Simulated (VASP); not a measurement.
# Mo₃Si: geometry relaxation (part 1 of 9)

System: Mo₃Si (Fd-3m, 8 atoms in the cell).
Method: Kohn-Sham DFT of a periodic cell, PBE, VASP PAW PBE potentials, recommended, no spin polarisation (VASP 6.6.1).

The structure was built on a prototype by a generator; it need not be a known phase. The run did not end well.

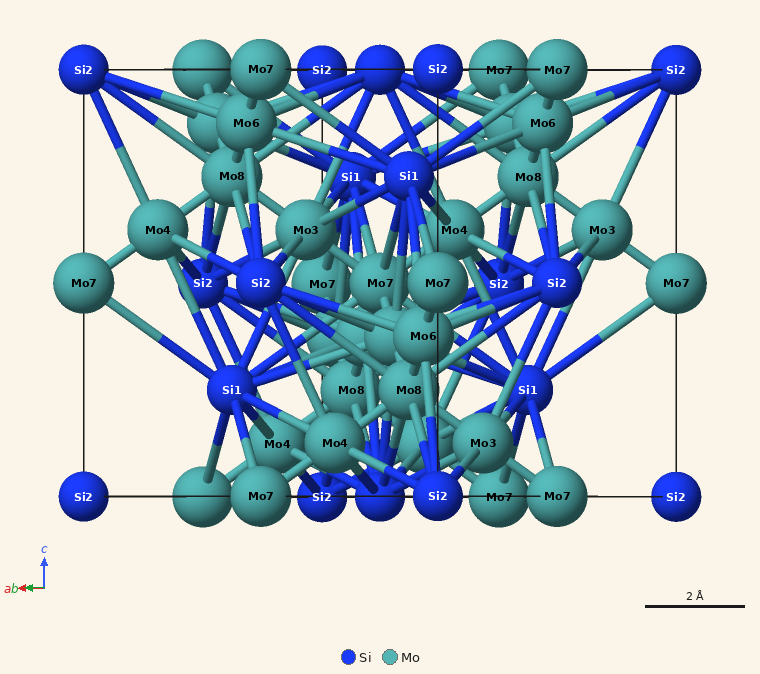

Fig. 1: The structure as given in the input (ball-and-stick view of the cell 4 times as large as that of the calculation, set on its symmetry axes, seen at an oblique angle; atoms are numbered from 1 in the order of the input).

Outcome

- outcome: not converged
- space group (tolerance 0.01 Å): Fd-3m (227)
- electrons treated: 92
- free energy: 960.6327 eV
- Fermi energy: 20.248 eV
- gap on the k-point mesh: none (metallic)
- pressure: 0.08 GPa
- final volume: 954.99 Å³
- largest force (length of the vector) at the end: under 0.001 eV/Å
- final cell: a = 11.054 Å, b = 11.054 Å, c = 11.054 Å, α = 60.00°, β = 60.00°, γ = 60.00°
- hardware: 2 threads of Intel Xeon (Granite Rapids), 160 GiB of memory available, shared host
- wall time: 20 min (CPU time 41 min)
- peak memory: 0.24 GiB

The run did not converge. Its last values are not results.

INCAR
```
SYSTEM = SiMo3
PREC = Normal
ENCUT = 520
EDIFF = 1E-4
ISMEAR = 0
SIGMA = 0.15
LREAL = .False.
LASPH = .True.
NELM = 60
ALGO = Fast
ISIF = 3
LWAVE = .False.
LCHARG = .False.
GGA = PE
IBRION = 2
NSW = 24
EDIFFG = -0.08
KPAR = 2
```

KPOINTS
```
Automatic mesh
0
Gamma
  4 4 4
  0 0 0
```

POSCAR
```
SiMo3
1.0
    0.0000000000      4.3357965300      4.3357965300
    4.3357965300      0.0000000000      4.3357965300
    4.3357965300      4.3357965300      0.0000000000
Si Mo
2 6
Direct
    0.2500000000      0.2500000000      0.2500000000
    0.0000000000      0.0000000000      0.0000000000
    0.6250000000      0.6250000000      0.6250000000
    0.6250000000      0.6250000000      0.1250000000
    0.6250000000      0.1250000000      0.6250000000
    0.1250000000      0.6250000000      0.6250000000
    0.5000000000      0.5000000000      0.5000000000
    0.7500000000      0.7500000000      0.7500000000
```

Launch command:
```bash
cat potpaw_PBE.64/Si/POTCAR potpaw_PBE.64/Mo_sv/POTCAR > POTCAR
mpirun -np 2 vasp_std > vasp.out
```

OSZICAR
```
N       E                     dE             d eps       ncg     rms          rms(c)
DAV:   1     0.121884847701E+04    0.12188E+04   -0.57590E+04   952   0.164E+03
DAV:   2     0.154422038387E+02   -0.12034E+04   -0.11787E+04   976   0.522E+02
DAV:   3    -0.306932930335E+02   -0.46135E+02   -0.44262E+02  1144   0.954E+01
DAV:   4    -0.319272060800E+02   -0.12339E+01   -0.12101E+01  1088   0.126E+01
DAV:   5    -0.319551036863E+02   -0.27898E-01   -0.27773E-01  1098   0.172E+00    0.154E+02
RMM:   6    -0.261846683319E+02    0.57704E+01   -0.29950E+01   965   0.176E+01    0.101E+02
RMM:   7    -0.269612932485E+02   -0.77662E+00   -0.92448E+00   882   0.147E+01    0.124E+01
RMM:   8    -0.257383040453E+02    0.12230E+01   -0.32468E+00   990   0.664E+00    0.264E+00
RMM:   9    -0.257742713341E+02   -0.35967E-01   -0.70448E-01  1086   0.218E+00    0.879E-01
RMM:  10    -0.257639986699E+02    0.10273E-01   -0.11607E-01   929   0.121E+00    0.119E+00
RMM:  11    -0.257604164370E+02    0.35822E-02   -0.48654E-02   970   0.679E-01    0.163E-01
RMM:  12    -0.257607068474E+02   -0.29041E-03   -0.93816E-03  1020   0.273E-01    0.888E-02
RMM:  13    -0.257610719259E+02   -0.36508E-03   -0.44406E-03   872   0.143E-01    0.811E-02
RMM:  14    -0.257611538596E+02   -0.81934E-04   -0.96166E-04   634   0.708E-02
   1 F= -.25761154E+02 E0= -.25650936E+02  d E =-.257612E+02
       N       E                     dE             d eps       ncg     rms          rms(c)
DAV:   1    -0.176762757519E+04   -0.17419E+04   -0.44518E+04  1149   0.913E+02    0.678E+02
RMM:   2    -0.412911520329E+03    0.13547E+04   -0.16527E+03   893   0.206E+02    0.102E+02
RMM:   3     0.199296560222E+02    0.43284E+03   -0.89976E+02   923   0.152E+02    0.357E+02
RMM:   4    -0.282662764519E+02   -0.48196E+02   -0.19665E+02  1083   0.448E+01    0.289E+02
RMM:   5    -0.485616804071E+02   -0.20295E+02   -0.84186E+01  1057   0.413E+01    0.108E+02
RMM:   6     0.611417886587E+02    0.10970E+03   -0.33624E+02  1278   0.888E+01    0.219E+02
RMM:   7     0.537288296373E+02   -0.74130E+01   -0.90445E+01  1233   0.258E+01    0.179E+02
RMM:   8     0.524901391794E+02   -0.12387E+01   -0.28244E+01  1241   0.187E+01    0.129E+02
RMM:   9     0.466257653985E+02   -0.58644E+01   -0.33032E+01  1246   0.169E+01    0.157E+02
RMM:  10     0.560425158520E+02    0.94168E+01   -0.28154E+01  1235   0.255E+01    0.100E+02
RMM:  11     0.556440256960E+02   -0.39849E+00   -0.20190E+01  1273   0.203E+01    0.724E+01
RMM:  12     0.569649615432E+02    0.13209E+01   -0.17209E+01  1252   0.167E+01    0.487E+00
RMM:  13     0.563146507885E+02   -0.65031E+00   -0.58599E+00  1273   0.961E+00    0.612E+00
RMM:  14     0.565787663760E+02    0.26412E+00    0.17401E+00  1254   0.103E+01    0.189E+01
RMM:  15     0.561922501536E+02   -0.38652E+00   -0.44512E+00  1246   0.936E+00    0.465E+00
RMM:  16     0.560462126876E+02   -0.14604E+00   -0.19213E+00  1248   0.875E+00    0.138E+00
RMM:  17     0.556612186308E+02   -0.38499E+00   -0.39267E+00  1258   0.867E+00    0.949E-01
RMM:  18     0.554880194938E+02   -0.17320E+00   -0.17713E+00  1255   0.829E+00    0.931E-01
RMM:  19     0.551983623719E+02   -0.28966E+00   -0.28774E+00  1070   0.812E+00    0.110E+00
RMM:  20     0.550593639263E+02   -0.13900E+00   -0.15363E+00  1252   0.811E+00    0.123E+00
RMM:  21     0.548144057747E+02   -0.24496E+00   -0.26581E+00  1125   0.778E+00    0.152E+00
RMM:  22     0.546606367363E+02   -0.15377E+00   -0.19247E+00  1156   0.760E+00    0.149E+00
RMM:  23     0.543568843522E+02   -0.30375E+00   -0.28818E+00  1066   0.753E+00    0.174E+00
RMM:  24     0.542667891235E+02   -0.90095E-01   -0.13192E+00  1127   0.738E+00    0.178E+00
RMM:  25     0.540472706733E+02   -0.21952E+00   -0.24300E+00  1066   0.722E+00    0.193E+00
RMM:  26     0.539403929207E+02   -0.10688E+00   -0.11897E+00  1030   0.711E+00    0.203E+00
RMM:  27     0.537958616497E+02   -0.14453E+00   -0.16981E+00  1056   0.699E+00    0.217E+00
RMM:  28     0.536638575250E+02   -0.13200E+00   -0.13196E+00   919   0.690E+00    0.232E+00
RMM:  29     0.535291120358E+02   -0.13475E+00   -0.15209E+00  1052   0.681E+00    0.251E+00
RMM:  30     0.533286233177E+02   -0.20049E+00   -0.15547E+00  1070   0.681E+00    0.270E+00
RMM:  31     0.532406891535E+02   -0.87934E-01   -0.10426E+00  1035   0.670E+00    0.287E+00
RMM:  32     0.531382264155E+02   -0.10246E+00   -0.11237E+00   878   0.663E+00    0.302E+00
RMM:  33     0.530011864040E+02   -0.13704E+00   -0.13838E+00   860   0.655E+00    0.320E+00
RMM:  34     0.529281835301E+02   -0.73003E-01   -0.71039E-01   947   0.650E+00    0.334E+00
RMM:  35     0.528263309544E+02   -0.10185E+00   -0.11004E+00   931   0.643E+00    0.351E+00
RMM:  36     0.527405153572E+02   -0.85816E-01   -0.84981E-01   872   0.637E+00    0.364E+00
RMM:  37     0.526522016921E+02   -0.88314E-01   -0.98385E-01   872   0.630E+00    0.381E+00
RMM:  38     0.525630780476E+02   -0.89124E-01   -0.84731E-01   926   0.625E+00    0.395E+00
RMM:  39     0.524769146378E+02   -0.86163E-01   -0.91736E-01   895   0.619E+00    0.411E+00
RMM:  40     0.524117839611E+02   -0.65131E-01   -0.70786E-01   878   0.614E+00    0.424E+00
RMM:  41     0.523109475881E+02   -0.10084E+00   -0.97169E-01   902   0.609E+00    0.441E+00
RMM:  42     0.522515556033E+02   -0.59392E-01   -0.62768E-01   880   0.604E+00    0.454E+00
RMM:  43     0.521637981543E+02   -0.87757E-01   -0.88015E-01   883   0.599E+00    0.471E+00
RMM:  44     0.521083135843E+02   -0.55485E-01   -0.60008E-01   885   0.594E+00    0.484E+00
RMM:  45     0.520311754374E+02   -0.77138E-01   -0.78311E-01   904   0.589E+00    0.499E+00
RMM:  46     0.519816268159E+02   -0.49549E-01   -0.55773E-01   968   0.584E+00    0.511E+00
RMM:  47     0.520098022153E+02    0.28175E-01   -0.32454E-01  1055   0.579E+00    0.511E+00
RMM:  48     0.517512423936E+02   -0.25856E+00   -0.15669E+00  1074   0.581E+00    0.532E+00
RMM:  49     0.516577232363E+02   -0.93519E-01   -0.73693E-01  1056   0.574E+00    0.548E+00
RMM:  50     0.516313768612E+02   -0.26346E-01   -0.50247E-01  1058   0.569E+00    0.559E+00
RMM:  51     0.515696252122E+02   -0.61752E-01   -0.70816E-01   858   0.563E+00    0.572E+00
RMM:  52     0.510288396967E+02   -0.54079E+00   -0.30011E+00  1241   0.580E+00    0.609E+00
RMM:  53     0.511312564803E+02    0.10242E+00    0.41664E-01  1061   0.564E+00    0.616E+00
RMM:  54     0.508957483290E+02   -0.23551E+00   -0.17264E+00  1055   0.565E+00    0.638E+00
RMM:  55     0.509356622578E+02    0.39914E-01    0.66089E-02  1050   0.557E+00    0.644E+00
RMM:  56     0.508621594172E+02   -0.73503E-01   -0.88672E-01  1038   0.551E+00    0.657E+00
RMM:  57     0.505890950629E+02   -0.27306E+00   -0.15345E+00  1066   0.555E+00    0.678E+00
RMM:  58     0.505367204540E+02   -0.52375E-01   -0.52241E-01   926   0.548E+00    0.690E+00
RMM:  59     0.504751029014E+02   -0.61618E-01   -0.64160E-01   865   0.544E+00    0.702E+00
RMM:  60     0.505016208564E+02    0.26518E-01   -0.19984E-01  1060   0.539E+00
   2 F= 0.50501621E+02 E0= 0.50614431E+02  d E =0.762628E+02
       N       E                     dE             d eps       ncg     rms          rms(c)
DAV:   1    -0.159414291620E+04   -0.16446E+04   -0.27596E+04  1104   0.810E+02    0.458E+02
RMM:   2    -0.383041520714E+02    0.15558E+04   -0.29001E+03  1195   0.308E+02    0.109E+02
RMM:   3     0.237587685365E+03    0.27589E+03   -0.10249E+03  1250   0.186E+02    0.899E+01
RMM:   4     0.200982238621E+03   -0.36605E+02   -0.72051E+02  1221   0.144E+02    0.389E+01
RMM:   5     0.156316612856E+03   -0.44666E+02   -0.41834E+02  1233   0.921E+01    0.335E+01
RMM:   6     0.138515342605E+03   -0.17801E+02   -0.15261E+02  1254   0.598E+01    0.444E+01
RMM:   7     0.136044237936E+03   -0.24711E+01   -0.46446E+01  1216   0.421E+01    0.404E+01
RMM:   8     0.138227900682E+03    0.21837E+01   -0.27348E+01  1216   0.352E+01    0.307E+01
RMM:   9     0.139441694247E+03    0.12138E+01   -0.17907E+01  1217   0.301E+01    0.276E+01
RMM:  10     0.134650092076E+03   -0.47916E+01   -0.26141E+01  1218   0.276E+01    0.315E+01
RMM:  11     0.137734494776E+03    0.30844E+01   -0.35317E+00  1216   0.258E+01    0.271E+01
RMM:  12     0.142296649803E+03    0.45622E+01   -0.41921E+01  1218   0.351E+01    0.998E+00
RMM:  13     0.141257985873E+03   -0.10387E+01   -0.14125E+01  1214   0.242E+01    0.118E+01
RMM:  14     0.141191576886E+03   -0.66409E-01   -0.10649E-01  1230   0.194E+01    0.149E+01
RMM:  15     0.140261745249E+03   -0.92983E+00   -0.96581E+00  1228   0.180E+01    0.171E+01
RMM:  16     0.139797676409E+03   -0.46407E+00   -0.43564E+00  1230   0.164E+01    0.183E+01
RMM:  17     0.138961903661E+03   -0.83577E+00   -0.74266E+00  1226   0.155E+01    0.187E+01
RMM:  18     0.137969080854E+03   -0.99282E+00   -0.95816E+00  1215   0.187E+01    0.184E+01
RMM:  19     0.137498890618E+03   -0.47019E+00   -0.68562E+00  1213   0.171E+01    0.120E+01
RMM:  20     0.136524116112E+03   -0.97477E+00   -0.85050E+00  1214   0.149E+01    0.137E+01
RMM:  21     0.135854054171E+03   -0.67006E+00   -0.60290E+00  1219   0.137E+01    0.142E+01
RMM:  22     0.135320630453E+03   -0.53342E+00   -0.53515E+00  1222   0.129E+01    0.144E+01
RMM:  23     0.134861057094E+03   -0.45957E+00   -0.45651E+00  1078   0.124E+01    0.143E+01
RMM:  24     0.134335023070E+03   -0.52603E+00   -0.50837E+00  1199   0.122E+01    0.156E+01
RMM:  25     0.134092933289E+03   -0.24209E+00   -0.33865E+00  1214   0.121E+01    0.123E+01
RMM:  26     0.133763480826E+03   -0.32945E+00   -0.40888E+00  1218   0.117E+01    0.764E+00
RMM:  27     0.133387687398E+03   -0.37579E+00   -0.42988E+00  1218   0.117E+01    0.760E+00
RMM:  28     0.133006826296E+03   -0.38086E+00   -0.40316E+00  1218   0.112E+01    0.752E+00
RMM:  29     0.132674678651E+03   -0.33215E+00   -0.33761E+00  1023   0.109E+01    0.777E+00
RMM:  30     0.132347128397E+03   -0.32755E+00   -0.35595E+00  1216   0.109E+01    0.689E+00
RMM:  31     0.132092432447E+03   -0.25470E+00   -0.28666E+00  1216   0.106E+01    0.663E+00
RMM:  32     0.131844160516E+03   -0.24827E+00   -0.28760E+00  1216   0.106E+01    0.660E+00
RMM:  33     0.131626190628E+03   -0.21797E+00   -0.24595E+00  1216   0.104E+01    0.605E+00
RMM:  34     0.131420467378E+03   -0.20572E+00   -0.23169E+00  1216   0.101E+01    0.565E+00
RMM:  35     0.131197810327E+03   -0.22266E+00   -0.23366E+00  1069   0.986E+00    0.597E+00
RMM:  36     0.131023345682E+03   -0.17446E+00   -0.20560E+00  1205   0.980E+00    0.589E+00
RMM:  37     0.130797400001E+03   -0.22595E+00   -0.23747E+00  1024   0.952E+00    0.623E+00
RMM:  38     0.130553849982E+03   -0.24355E+00   -0.25129E+00  1024   0.940E+00    0.662E+00
RMM:  39     0.130318695908E+03   -0.23515E+00   -0.24487E+00  1023   0.924E+00    0.682E+00
RMM:  40     0.130079600124E+03   -0.23910E+00   -0.24430E+00   872   0.910E+00    0.710E+00
RMM:  41     0.129879000705E+03   -0.20060E+00   -0.20485E+00  1022   0.898E+00    0.733E+00
RMM:  42     0.129689328117E+03   -0.18967E+00   -0.19551E+00  1024   0.888E+00    0.762E+00
RMM:  43     0.129530823666E+03   -0.15850E+00   -0.16691E+00  1022   0.876E+00    0.783E+00
RMM:  44     0.129357002187E+03   -0.17382E+00   -0.17514E+00  1022   0.867E+00    0.812E+00
RMM:  45     0.129216146455E+03   -0.14086E+00   -0.14788E+00   853   0.855E+00    0.835E+00
RMM:  46     0.129069698639E+03   -0.14645E+00   -0.15318E+00   856   0.845E+00    0.858E+00
RMM:  47     0.128996636093E+03   -0.73063E-01   -0.98134E-01  1118   0.844E+00    0.845E+00
RMM:  48     0.128873153019E+03   -0.12348E+00   -0.13071E+00  1022   0.829E+00    0.865E+00
RMM:  49     0.128769479096E+03   -0.10367E+00   -0.10929E+00  1012   0.821E+00    0.886E+00
RMM:  50     0.128680486633E+03   -0.88992E-01   -0.10477E+00  1021   0.811E+00    0.889E+00
RMM:  51     0.128613370725E+03   -0.67116E-01   -0.77382E-01  1022   0.802E+00    0.905E+00
RMM:  52     0.128626220304E+03    0.12850E-01   -0.37927E-01  1203   0.809E+00    0.865E+00
RMM:  53     0.128556826315E+03   -0.69394E-01   -0.80266E-01  1022   0.788E+00    0.858E+00
RMM:  54     0.128499748523E+03   -0.57078E-01   -0.87801E-01  1215   0.787E+00    0.775E+00
RMM:  55     0.128448780077E+03   -0.50968E-01   -0.78718E-01  1203   0.781E+00    0.724E+00
RMM:  56     0.128405751898E+03   -0.43028E-01   -0.64518E-01  1169   0.771E+00    0.718E+00
RMM:  57     0.128256645586E+03   -0.14911E+00   -0.13511E+00  1235   0.769E+00    0.744E+00
RMM:  58     0.128185783207E+03   -0.70862E-01   -0.85691E-01  1022   0.750E+00    0.738E+00
RMM:  59     0.128105468463E+03   -0.80315E-01   -0.82071E-01  1022   0.741E+00    0.750E+00
RMM:  60     0.128008237697E+03   -0.97231E-01   -0.91265E-01  1022   0.735E+00
   3 F= 0.12800824E+03 E0= 0.12802814E+03  d E =0.153769E+03
       N       E                     dE             d eps       ncg     rms          rms(c)
DAV:   1    -0.651872670312E+03   -0.77998E+03   -0.14190E+04  1240   0.687E+02    0.284E+02
RMM:   2    -0.108322575000E+03    0.54355E+03   -0.80262E+02   880   0.148E+02    0.106E+02
RMM:   3     0.497169783048E+01    0.11329E+03   -0.34920E+02  1096   0.799E+01    0.159E+02
RMM:   4    -0.579843674165E+02   -0.62956E+02   -0.24607E+02  1151   0.574E+01    0.866E+01
RMM:   5    -0.140961658030E+02    0.43888E+02    0.25546E+01  1195   0.234E+01    0.464E+01
RMM:   6     0.335415598746E+02    0.47638E+02   -0.37265E+01  1306   0.255E+01    0.232E+01
RMM:   7     0.418026702439E+02    0.82611E+01   -0.50994E+01  1276   0.278E+01    0.107E+01
RMM:   8     0.409551284539E+02   -0.84754E+00   -0.34836E+01  1264   0.209E+01    0.183E+01
RMM:   9     0.393811005024E+02   -0.15740E+01   -0.24016E+01  1236   0.182E+01    0.197E+01
RMM:  10     0.380083450849E+02   -0.13728E+01   -0.21789E+01  1242   0.157E+01    0.196E+01
RMM:  11     0.391265490111E+02    0.11182E+01   -0.47775E+00  1264   0.161E+01    0.113E+01
RMM:  12     0.379094381067E+02   -0.12171E+01   -0.78735E+00  1252   0.130E+01    0.979E+00
RMM:  13     0.374588537915E+02   -0.45058E+00   -0.46604E+00  1250   0.117E+01    0.100E+01
RMM:  14     0.379264175386E+02    0.46756E+00   -0.22535E+00  1250   0.113E+01    0.702E+00
RMM:  15     0.374543002936E+02   -0.47212E+00   -0.58649E+00  1252   0.106E+01    0.387E+00
RMM:  16     0.370965310893E+02   -0.35777E+00   -0.28302E+00  1256   0.102E+01    0.447E+00
RMM:  17     0.366714687518E+02   -0.42506E+00   -0.44373E+00  1121   0.980E+00    0.509E+00
RMM:  18     0.365098132003E+02   -0.16166E+00   -0.20534E+00  1254   0.967E+00    0.577E+00
RMM:  19     0.360996916904E+02   -0.41012E+00   -0.36318E+00  1072   0.944E+00    0.638E+00
RMM:  20     0.357884949390E+02   -0.31120E+00   -0.30956E+00  1156   0.928E+00    0.691E+00
RMM:  21     0.354668782539E+02   -0.32162E+00   -0.37764E+00  1120   0.906E+00    0.749E+00
RMM:  22     0.350946315549E+02   -0.37225E+00   -0.25741E+00  1126   0.901E+00    0.817E+00
RMM:  23     0.347961375421E+02   -0.29849E+00   -0.29723E+00  1061   0.883E+00    0.878E+00
RMM:  24     0.345333271726E+02   -0.26281E+00   -0.28553E+00  1036   0.866E+00    0.925E+00
RMM:  25     0.342263565952E+02   -0.30697E+00   -0.31293E+00   921   0.851E+00    0.976E+00
RMM:  26     0.339462564165E+02   -0.28010E+00   -0.28497E+00   920   0.838E+00    0.102E+01
RMM:  27     0.336495338072E+02   -0.29672E+00   -0.30096E+00   942   0.825E+00    0.106E+01
RMM:  28     0.333870916818E+02   -0.26244E+00   -0.26599E+00   973   0.813E+00    0.109E+01
RMM:  29     0.331264177677E+02   -0.26067E+00   -0.27122E+00   875   0.800E+00    0.113E+01
RMM:  30     0.328838561816E+02   -0.24256E+00   -0.24775E+00   903   0.789E+00    0.116E+01
RMM:  31     0.326323568273E+02   -0.25150E+00   -0.25637E+00  1020   0.778E+00    0.118E+01
RMM:  32     0.323996105322E+02   -0.23275E+00   -0.23743E+00   885   0.767E+00    0.121E+01
RMM:  33     0.321680523189E+02   -0.23156E+00   -0.24637E+00   961   0.756E+00    0.123E+01
RMM:  34     0.319461987736E+02   -0.22185E+00   -0.22541E+00   870   0.746E+00    0.126E+01
RMM:  35     0.317389986505E+02   -0.20720E+00   -0.22361E+00   926   0.736E+00    0.128E+01
RMM:  36     0.315320136048E+02   -0.20699E+00   -0.21178E+00   911   0.726E+00    0.130E+01
RMM:  37     0.313346080041E+02   -0.19741E+00   -0.22240E+00  1050   0.717E+00    0.132E+01
RMM:  38     0.311263254912E+02   -0.20828E+00   -0.21782E+00   906   0.708E+00    0.133E+01
RMM:  39     0.309120153354E+02   -0.21431E+00   -0.22244E+00  1006   0.699E+00    0.135E+01
RMM:  40     0.306927416652E+02   -0.21927E+00   -0.21978E+00   860   0.690E+00    0.136E+01
RMM:  41     0.304677380019E+02   -0.22500E+00   -0.22611E+00   859   0.682E+00    0.138E+01
RMM:  42     0.302371549914E+02   -0.23058E+00   -0.22791E+00   858   0.675E+00    0.138E+01
RMM:  43     0.300114297158E+02   -0.22573E+00   -0.23084E+00  1047   0.667E+00    0.139E+01
```
